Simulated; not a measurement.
## Density-of-states calculation of Mn$_{5}$Al$_{7}$Ni$_{4}$ (part 1 of 2)

System: Mn$_{5}$Al$_{7}$Ni$_{4}$ (P1, 16 atoms in the cell).
Method: DFT PBEsol, scalar-relativistic, plane waves, PAW, spin-polarised.

The structure was built on a prototype by a generator; it need not be a known phase. It belongs to a series of runs on one base structure; here: elements placed on the fcc lattice with unlike neighbours, relaxed. Figures and captions count atoms from 1; the log counts them from 0 in places.

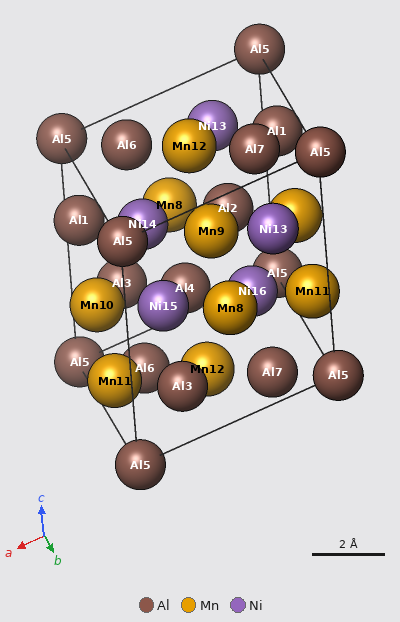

The input geometry (spheres-only view of the cell of the calculation, seen at an oblique angle; atoms are numbered from 1 in the order of the input). An atom can appear more than once, as a periodic image.

## The input
```yaml
crystal:
  lattice:
    - [-3.82794, 3.717371, -3.587425]
    - [3.751329, 3.621227, 3.567893]
    - [3.814721, -3.697839, -3.554673]
  atoms:
    - { symbol: Al, position: [0.9984623148, 0.2439620232, 0.7479262155] }
    - { symbol: Al, position: [0.2733970558, 0.2644023544, 0.5205096393] }
    - { symbol: Al, position: [0.7499984161, 0.9877556788, 0.2478639452] }
    - { symbol: Al, position: [0.5175644087, 0.2820511859, 0.2697033564] }
    - { symbol: Al, position: [0.9819379422, 0.972778974, 0.9824776024] }
    - { symbol: Al, position: [0.7429744429, 0.2659718918, 0.9939326262] }
    - { symbol: Al, position: [0.241948667, 0.7392075727, 0.9933280333] }
    - { symbol: Mn, position: [0.4840199873, 0.9782099197, 0.4887279716], spin: -2.54 }
    - { symbol: Mn, position: [0.4901805277, 0.7589784839, 0.7336146112], spin: 2.52 }
    - { symbol: Mn, position: [0.0124400943, 0.5095586032, 0.4971521584], spin: -2.33 }
    - { symbol: Mn, position: [0.0204846451, 0.7592776493, 0.276377159], spin: 2.32 }
    - { symbol: Mn, position: [0.5002941332, 0.5092084468, 0.0042493725], spin: 2.61 }
    - { symbol: Ni, position: [0.2510934506, 0.0041913779, 0.7619914608], spin: 0.21 }
    - { symbol: Ni, position: [0.7556167915, 0.4950789551, 0.7484908092] }
    - { symbol: Ni, position: [0.7538883559, 0.758521629, 0.504496203] }
    - { symbol: Ni, position: [0.2450904991, 0.4869243359, 0.2413228478] }
basis:
  ecutwfc: 420
kpoints:
  mp_grid: { grid: [6, 6, 6] }
hamiltonian:
  xc: pbesol
scf:
  occupations: { method: gaussian, width: 0.1 }
  lower_state_search: "off"
  n_extra_bands: 14
output:
  forces: true
  stress: true
  eigenvalues: true
  populations: true
  dos:
    method: { smearing: { sigma: 0.1, scheme: gaussian } }
    projected: true
    de: 0.02
  write_density: true
  write_potential: true
  elf: true
  volumetric_format: npy
magnetization:
  spin_polarized: true
```

Hardware: 4 threads of Arm Neoverse V2, 24 GiB of memory available, shared host.

Launched with:
```bash
dft run input.yaml --threads 4 --pin off --max-ram 9216MiB --backend cpu --events-out ev --progress --plain --runs-dir out
```

## What the program printed
```
Warning: the band count 98 (scf.n_extra_bands) hosts the net moment |M| = 2.7900 μB (N_el = 168) but caps the reachable moment at 2·n_bands − N_el = 28.0000 μB, below the 109 bands that the automatic rule leaves for it — a moment growing past the seed, or the majority channel's smearing tail, pins there with fewer empty majority states than that count leaves; raise or omit scf.n_extra_bands unless the cap is intended
scf.n_extra_bands = 14 over 84 filled bands (N_el = 168.0): the run solves 98 bands
Engine: dft, aarch64-unknown-linux-gnu
Pseudopotentials: kind: paw
Pseudopotential: Al, paw, valence charge 3, recommended cutoff 420 eV (normal), Al.paw
Pseudopotential: Mn, paw, valence charge 15, recommended cutoff 420 eV (normal), Mn.paw
Pseudopotential: Ni, paw, valence charge 18, recommended cutoff 420 eV (normal), Ni.paw
Functional definition: PBEsol
  exchange = pbesol_x
  correlation = pbesol_c
Crystal: 16 atoms, lattice volume = 198.257 Å³
Basis set: ecut = 420 eV, 3875 PW (Γ), exchange–correlation on 90×90×90 points (8 copies of the dense FFT grid, shifted against one another)
Bands: 98, of which v1, the nominal top of the filled ones, is band 84 counted from 1 (83 counted from 0)
Symmetry: 1 space group operations
Space group: P1 (ITA 1), of the structure as read, at distance tolerance 5.8e-5 Å
Magnetic group: BNS 1.1 (UNI 1), of the structure as read, at distance tolerance 5.8e-5 Å
k-points: 112 of 216 (time reversal used)
Non-local potential: Al, projectors of the file, l = 0: 2, l = 1: 2, l = 2: 1
Non-local potential: Mn, projectors of the file, l = 0: 3, l = 1: 2, l = 2: 3, l = 3: 1
Non-local potential: Ni, projectors of the file, l = 0: 3, l = 1: 2, l = 2: 3, l = 3: 1
PAW form: soft (Blöchl's): semilocal exchange-correlation on the pseudo side does not see the compensation charge
PAW frozen core: Al, regenerated for the run's functional, and the local potential with it (the file was generated under x = pbe(κ = 0.804, μ = 0.2195149727645171), c = pbe(β = 0.06672455060314922))
PAW frozen core: Mn, regenerated for the run's functional, and the local potential with it (the file was generated under x = pbe(κ = 0.804, μ = 0.2195149727645171), c = pbe(β = 0.06672455060314922))
PAW frozen core: Ni, regenerated for the run's functional, and the local potential with it (the file was generated under x = pbe(κ = 0.804, μ = 0.2195149727645171), c = pbe(β = 0.06672455060314922))
PAW one-centre angular grid: Al, 110 points (default); XC on 64 Gauss nodes
PAW one-centre angular grid: Mn, 590 points (default); XC on 64 Gauss nodes
PAW one-centre angular grid: Ni, 590 points (default); XC on 64 Gauss nodes
Initial density: superposition of atomic densities (chi_scale 0.1, normalization cell)
Starting moments: Σ|m| = 12.53 μB on 6 of 16 sites
Initial wavefunctions: pseudopotential atomic-orbital guess
Functional: x = pbesol(κ = 0.804, μ = 0.12345679012345678), c = pbesol(β = 0.046)
SCF iter   1: F=—  HF=-46241.099180 eV  |F-HF|=—  |Δ(HF+E_count)|=         —  Δρ=4.47e-2 (↑4.30e-2 ↓4.47e-2)  dr2=1.64e1  dr2_m=4.14e-1  M=2.422 μB ∫|m|=11.828 μB  β_m=0.30  ethr=3.10e-3  ⟨swp⟩=6.2  Hψ=82608  notcnv=0
preconditioner: auto → Kerker (q_TF=auto, 2.654 Å⁻¹)  [metal: Δε(μ)=0.001 eV  Ē_g=4.382 eV  σ=0.100 eV  W_gap=0.00  n_scr=62 (ndim 8)  ℏωp=25.8 eV  f_vac=0.000  D(μ)=12.02/eV (n_scr^D=134)]
spin=Collinear: Kerker preconditioning applied to the charge; magnetization (m = ρ↑ − ρ↓) channel mixes plain (no charge-response kernel on spin).
SCF iter   2: F=—  HF=-46240.925169 eV  |F-HF|=—  |Δ(HF+E_count)|=   1.74e-1  Δρ=5.06e-2 (↑4.76e-2 ↓5.06e-2)  dr2=1.98e1  dr2_m=3.64e-1  M=2.727 μB ∫|m|=11.681 μB  β_m=0.30  ethr=3.10e-3  ⟨swp⟩=3.0  Hψ=37313  notcnv=0  defer=815
SCF iter   3: F=—  HF=-46240.172209 eV  |F-HF|=—  |Δ(HF+E_count)|=   7.53e-1  Δρ=2.45e-2 (↑2.35e-2 ↓2.45e-2)  dr2=6.17e0  dr2_m=1.10e-1  M=2.473 μB ∫|m|=11.947 μB  β_m=0.30  ethr=3.10e-3  ⟨swp⟩=3.1  Hψ=33352  notcnv=0  defer=803
SCF iter   4: F=—  HF=-46239.320874 eV  |F-HF|=—  |Δ(HF+E_count)|=   8.51e-1  Δρ=2.87e-2 (↑2.87e-2 ↓2.77e-2)  dr2=6.29e0  dr2_m=7.39e-2  M=2.811 μB ∫|m|=12.105 μB  β_m=0.30  ethr=3.10e-3  ⟨swp⟩=3.1  Hψ=41853  notcnv=0  defer=771
SCF iter   5: F=—  HF=-46238.964505 eV  |F-HF|=—  |Δ(HF+E_count)|=   3.56e-1  Δρ=1.12e-2 (↑1.05e-2 ↓1.12e-2)  dr2=6.57e-1  dr2_m=4.28e-2  M=2.716 μB ∫|m|=12.326 μB  β_m=1.00  ethr=3.10e-3  ⟨swp⟩=2.5  Hψ=27684  notcnv=0  defer=782
SCF iter   6: F=—  HF=-46238.996629 eV  |F-HF|=—  |Δ(HF+E_count)|=   3.21e-2  Δρ=7.06e-3 (↑7.06e-3 ↓6.61e-3)  dr2=2.38e-1  dr2_m=1.18e-2  M=2.712 μB ∫|m|=12.579 μB  β_m=0.30  ethr=3.91e-4  ⟨swp⟩=2.1  Hψ=27176  notcnv=0  defer=767
SCF iter   7: F=—  HF=-46239.010334 eV  |F-HF|=—  |Δ(HF+E_count)|=   1.37e-2  Δρ=3.48e-3 (↑3.48e-3 ↓3.18e-3)  dr2=3.69e-2  dr2_m=9.11e-3  M=2.706 μB ∫|m|=12.640 μB  β_m=0.30  ethr=1.41e-4  ⟨swp⟩=2.0  Hψ=24455  notcnv=0  defer=767
SCF iter   8: F=—  HF=-46239.016845 eV  |F-HF|=—  |Δ(HF+E_count)|=   6.51e-3  Δρ=3.25e-3 (↑2.14e-3 ↓3.25e-3)  dr2=2.73e-2  dr2_m=7.79e-3  M=2.719 μB ∫|m|=12.686 μB  β_m=0.30  ethr=2.20e-5  ⟨swp⟩=2.1  Hψ=31573  notcnv=0  defer=766
SCF iter   9: F=—  HF=-46239.017433 eV  |F-HF|=—  |Δ(HF+E_count)|=   5.87e-4  Δρ=3.06e-3 (↑3.06e-3 ↓2.37e-3)  dr2=2.40e-2  dr2_m=7.30e-3  M=2.705 μB ∫|m|=12.738 μB  β_m=0.30  ethr=1.63e-5  ⟨swp⟩=2.0  Hψ=26137  notcnv=0  defer=766
SCF iter  10: F=—  HF=-46239.019852 eV  |F-HF|=—  |Δ(HF+E_count)|=   2.42e-3  Δρ=1.98e-3 (↑1.85e-3 ↓1.98e-3)  dr2=2.69e-3  dr2_m=5.93e-3  M=2.722 μB ∫|m|=12.779 μB  β_m=0.30  ethr=1.43e-5  ⟨swp⟩=1.2  Hψ=21418  notcnv=0  defer=766
Mixer restart at iter 10: flushing history
spin-set hold released at iteration 10 (site moments contracting): the magnetisation degrees of freedom join the quasi-Newton model from the next iteration; the mixer history was flushed
SCF iter  11: F=—  HF=-46239.021502 eV  |F-HF|=—  |Δ(HF+E_count)|=   1.65e-3  Δρ=1.73e-3 (↑1.73e-3 ↓1.63e-3)  dr2=1.24e-3  dr2_m=4.79e-3  M=2.727 μB ∫|m|=12.815 μB  β_m=0.65  ethr=1.60e-6  ⟨swp⟩=2.0  Hψ=27627  notcnv=0  defer=766
SCF iter  12: F=—  HF=-46239.024739 eV  |F-HF|=—  |Δ(HF+E_count)|=   3.24e-3  Δρ=2.31e-3 (↑2.03e-3 ↓2.31e-3)  dr2=2.48e-2  dr2_m=2.85e-3  M=2.735 μB ∫|m|=12.880 μB  β_m=0.41  ethr=7.36e-7  ⟨swp⟩=2.0  Hψ=40221  notcnv=0  defer=766  recentre
SCF iter  13: F=—  HF=-46239.024555 eV  |F-HF|=—  |Δ(HF+E_count)|=   1.84e-4  Δρ=1.42e-3 (↑1.42e-3 ↓1.20e-3)  dr2=8.68e-3  dr2_m=1.60e-3  M=2.736 μB ∫|m|=12.924 μB  β_m=0.57  ethr=7.36e-7  ⟨swp⟩=2.0  Hψ=38004  notcnv=0  defer=766
SCF iter  14: F=—  HF=-46239.026183 eV  |F-HF|=—  |Δ(HF+E_count)|=   1.63e-3  Δρ=1.82e-3 (↑1.77e-3 ↓1.82e-3)  dr2=2.71e-2  dr2_m=2.53e-4  M=2.756 μB ∫|m|=13.034 μB  β_m=0.43  ethr=7.36e-7  ⟨swp⟩=2.0  Hψ=39857  notcnv=0  defer=766  recentre
SCF iter  15: F=—  HF=-46239.025088 eV  |F-HF|=—  |Δ(HF+E_count)|=   1.09e-3  Δρ=8.32e-4 (↑8.32e-4 ↓5.63e-4)  dr2=2.31e-3  dr2_m=4.75e-4  M=2.744 μB ∫|m|=13.003 μB  β_m=0.42  ethr=7.36e-7  ⟨swp⟩=2.0  Hψ=38454  notcnv=0  defer=766
SCF iter  16: F=—  HF=-46239.025197 eV  |F-HF|=—  |Δ(HF+E_count)|=   1.09e-4  Δρ=4.53e-4 (↑3.02e-4 ↓4.53e-4)  dr2=8.04e-4  dr2_m=6.39e-5  M=2.751 μB ∫|m|=13.052 μB  β_m=0.42  ethr=7.36e-7  ⟨swp⟩=2.0  Hψ=31489  notcnv=0  defer=766
SCF iter  17: F=—  HF=-46239.025210 eV  |F-HF|=—  |Δ(HF+E_count)|=   1.31e-5  Δρ=3.73e-4 (↑3.73e-4 ↓2.98e-4)  dr2=7.10e-4  dr2_m=2.27e-5  M=2.749 μB ∫|m|=13.068 μB  β_m=0.41  ethr=4.78e-7  ⟨swp⟩=2.0  Hψ=27985  notcnv=0  defer=766
SCF iter  18: F=—  HF=-46239.025182 eV  |F-HF|=—  |Δ(HF+E_count)|=   2.79e-5  Δρ=1.34e-4 (↑1.05e-4 ↓1.34e-4)  dr2=6.86e-5  dr2_m=1.08e-5  M=2.749 μB ∫|m|=13.072 μB  β_m=0.49  ethr=4.23e-7  ⟨swp⟩=1.3  Hψ=21721  notcnv=0  defer=766
SCF iter  19: F=—  HF=-46239.025321 eV  |F-HF|=—  |Δ(HF+E_count)|=   1.39e-4  Δρ=2.50e-4 (↑2.50e-4 ↓1.64e-4)  dr2=3.12e-4  dr2_m=7.83e-6  M=2.750 μB ∫|m|=13.073 μB  β_m=0.49  ethr=4.08e-8  ⟨swp⟩=2.0  Hψ=38048  notcnv=0  defer=766
SCF iter  20: F=—  HF=-46239.025309 eV  |F-HF|=—  |Δ(HF+E_count)|=   1.12e-5  Δρ=1.03e-4 (↑8.97e-5 ↓1.03e-4)  dr2=4.78e-5  dr2_m=4.34e-6  M=2.749 μB ∫|m|=13.072 μB  β_m=0.47  ethr=4.08e-8  ⟨swp⟩=2.0  Hψ=37296  notcnv=0  defer=766
SCF iter  21: F=—  HF=-46239.025311 eV  |F-HF|=—  |Δ(HF+E_count)|=   1.05e-6  Δρ=1.06e-4 (↑9.31e-5 ↓1.06e-4)  dr2=5.88e-5  dr2_m=2.55e-6  M=2.748 μB ∫|m|=13.073 μB  β_m=0.50  ethr=2.85e-8  ⟨swp⟩=2.0  Hψ=29122  notcnv=0  defer=766
SCF iter  22: F=—  HF=-46239.025314 eV  |F-HF|=—  |Δ(HF+E_count)|=   3.29e-6  Δρ=1.21e-4 (↑1.14e-4 ↓1.21e-4)  dr2=1.06e-4  dr2_m=1.05e-6  M=2.749 μB ∫|m|=13.072 μB  β_m=0.33  ethr=2.85e-8  ⟨swp⟩=2.1  Hψ=27060  notcnv=0  defer=766
SCF iter  23: F=—  HF=-46239.025309 eV  |F-HF|=—  |Δ(HF+E_count)|=   5.27e-6  Δρ=3.22e-5 (↑2.67e-5 ↓3.22e-5)  dr2=6.24e-6  dr2_m=3.48e-7  M=2.748 μB ∫|m|=13.073 μB  β_m=0.32  ethr=2.85e-8  ⟨swp⟩=2.0  Hψ=26503  notcnv=0  defer=766
SCF iter  24: F=—  HF=-46239.025309 eV  |F-HF|=—  |Δ(HF+E_count)|=   4.45e-8  Δρ=3.66e-5 (↑3.48e-5 ↓3.66e-5)  dr2=9.14e-6  dr2_m=2.19e-7  M=2.748 μB ∫|m|=13.072 μB  β_m=0.32  ethr=3.71e-9  ⟨swp⟩=2.0  Hψ=27667  notcnv=0  defer=766
SCF iter  25: F=—  HF=-46239.025308 eV  |F-HF|=—  |Δ(HF+E_count)|=   9.34e-8  Δρ=2.30e-5 (↑2.30e-5 ↓2.26e-5)  dr2=3.14e-6  dr2_m=1.15e-7  M=2.748 μB ∫|m|=13.072 μB  β_m=0.38  ethr=3.71e-9  ⟨swp⟩=1.2  Hψ=21375  notcnv=0  defer=766
SCF iter  26: F=—  HF=-46239.025309 eV  |F-HF|=—  |Δ(HF+E_count)|=   7.36e-8  Δρ=1.68e-5 (↑1.55e-5 ↓1.68e-5)  dr2=1.36e-6  dr2_m=8.58e-8  M=2.748 μB ∫|m|=13.072 μB  β_m=0.45  ethr=1.87e-9  ⟨swp⟩=1.4  Hψ=21590  notcnv=0  defer=766
SCF iter  27: F=—  HF=-46239.025309 eV  |F-HF|=—  |Δ(HF+E_count)|=   1.13e-7  Δρ=8.48e-6 (↑8.48e-6 ↓7.96e-6)  dr2=3.25e-7  dr2_m=3.85e-8  M=2.747 μB ∫|m|=13.073 μB  β_m=0.47  ethr=8.08e-10  ⟨swp⟩=2.0  Hψ=27148  notcnv=0  defer=766
SCF iter  28: F=—  HF=-46239.025309 eV  |F-HF|=—  |Δ(HF+E_count)|=   2.04e-9  Δρ=7.98e-6 (↑6.07e-6 ↓7.98e-6)  dr2=3.43e-7  dr2_m=1.58e-8  M=2.747 μB ∫|m|=13.073 μB  β_m=0.44  ethr=1.93e-10  ⟨swp⟩=2.0  Hψ=29316  notcnv=0  defer=766
SCF iter  29: F=—  HF=-46239.025309 eV  |F-HF|=—  |Δ(HF+E_count)|=   3.51e-9  Δρ=6.31e-6 (↑6.31e-6 ↓4.87e-6)  dr2=1.96e-7  dr2_m=9.58e-9  M=2.747 μB ∫|m|=13.073 μB  β_m=0.37  ethr=1.93e-10  ⟨swp⟩=2.0  Hψ=27324  notcnv=0  defer=766
SCF iter  30: F=-46239.025309 eV  HF=-46239.025309 eV  |F-HF|=5.47e-8  |Δ(HF+E_count)|=   7.94e-9  Δρ=3.73e-6 (↑2.99e-6 ↓3.73e-6)  dr2=5.92e-8  dr2_m=8.67e-9  M=2.747 μB ∫|m|=13.073 μB  ethr=5.95e-11  ⟨swp⟩=12.3  Hψ=159764  notcnv=0
SCF 1 converged in 30 iterations: F = -46239.025309 eV  dr2 = 5.92e-8
  greatest PAW one-centre occupation: 1.001 electrons in one spin orbital (limit 2), on the Mn atom at site 11 (counted from 0), in its partial waves of l = 1
```

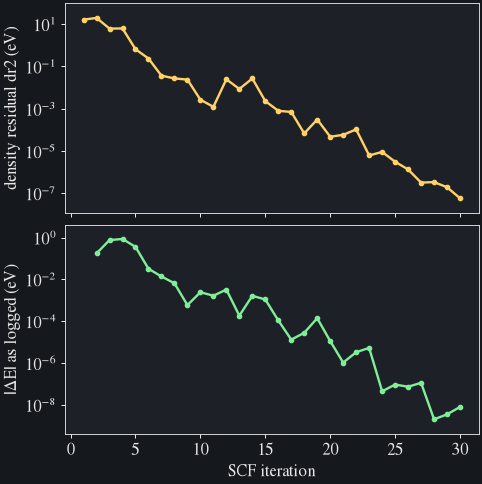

Convergence of the self-consistent field: density residual dr2 and size of the energy change against the SCF iteration. The residual falls unevenly and jumps up by a factor of two or more 3 times on the way down.

```
SCF converged after 30 iterations
Magnetization: 2.7475 μB (85.3737 up, 82.6263 down)
Absolute magnetization: 13.0971 μB (∫|ρ↑−ρ↓|, with the PAW one-centre terms)
Spin contamination: 4.6485 ħ² per cell (⟨S²⟩ above its minimum at these occupations)
Per-site moments (μB) at R_I (Å): [(0.01724353160818793, 1.0444186968678657), (-0.00912920026876372, 1.0227348943075238), (-0.0023072872637608147, 1.0243461814970392), (0.02208624286964674, 1.0251048813176535), (-0.02651161966981573, 1.0246144889221451), (-0.011044928914792402, 1.002276933018336), (-0.011358696235912962, 1.0298749610369513), (-2.280764105074561, 0.9781960260224972), (2.2906276623727937, 0.9781960260224972), (-2.0718531908953186, 0.9917924270880162), (2.117990179139908, 0.9843344448914843), (2.391031595912745, 1.0295856835958603), (0.19482899701562825, 1.0427595453835445), (-0.08246686321914071, 1.002276933018336), (0.06286591930746165, 1.0243461814970392), (0.0810427568508535, 1.0273205803245673)]
Free energy (F): -46239.025309 eV
Harris-Foulkes:  -46239.025309 eV  (|F-HF|=5.47e-8)
Internal energy: -46238.968529 eV  (E = F + TS)
E sigma→0 (E₀):  -46238.996919 eV
Entropy (-TS):   -0.056780 eV (-3.549 meV/atom)
Fermi energy:    14.039399 eV
--- Per-component energies (eV) ---
  E_band       = -2490.044577
  E_kinetic    = 2849.812069
  E_local      = -31443.391024  (includes V_loc(G=0)·N_el)
  E_nonlocal   = 3833.394771
  E_hartree    = 13634.665506
  E_xc         = -1192.050110
  E_vxc        = -1385.014455  (∫ρ·V_xc dr)
  E_paw        = -15918.856203  (= ΣΔE_a)
  E_vpaw       = -3614.179624  (= ΣTr[D̂ρ^β])
  E_aug_tail   = 0.001844  (compensation charges beyond the density's cutoff)
  E_ewald      = -18004.316763
  E_core_change = 1.771380  (= ΣΔE_core)
  E_smearing   = -0.056780  (= −TS)
  E_closure    = 0.000000  (closes the sum)
  Σ components = -46239.025309   (vs F -46239.025309, Δ=0.00e0)
--- Forces (eV/Å), atoms counted from 1 ---
  atom   1  Al     0.00287914    -0.00613640     0.01026028
  atom   2  Al    -0.01087210     0.00476050     0.03176041
  atom   3  Al     0.01172496     0.02683762    -0.00921597
  atom   4  Al    -0.00527453    -0.01496450     0.00155361
  atom   5  Al     0.03075381     0.01657082    -0.01042162
  atom   6  Al    -0.03228650    -0.01143250    -0.01403518
  atom   7  Al    -0.00376148     0.00082005    -0.00674046
  atom   8  Mn    -0.02805227     0.02926788     0.01438981
  atom   9  Mn    -0.01239699     0.00322924     0.06029695
  atom  10  Mn     0.02454969    -0.01702577    -0.00010039
  atom  11  Mn    -0.00921606    -0.03701109    -0.04493832
  atom  12  Mn     0.00063981     0.00867013    -0.01368148
  atom  13  Ni     0.01657043    -0.00593617    -0.01037412
  atom  14  Ni     0.03049601    -0.01383565    -0.00599031
  atom  15  Ni    -0.02167523     0.00646630    -0.00573452
  atom  16  Ni     0.00592972     0.00971198     0.00296402
  max |Σ_I F_I| component: 8.40e-6 eV/Å
```

Timing: the PBEsol single point behind this (16 atoms in its input) needed 7 min on 4 threads of Arm Neoverse V2. The machine was shared, so the time is rough. The program was a development build.
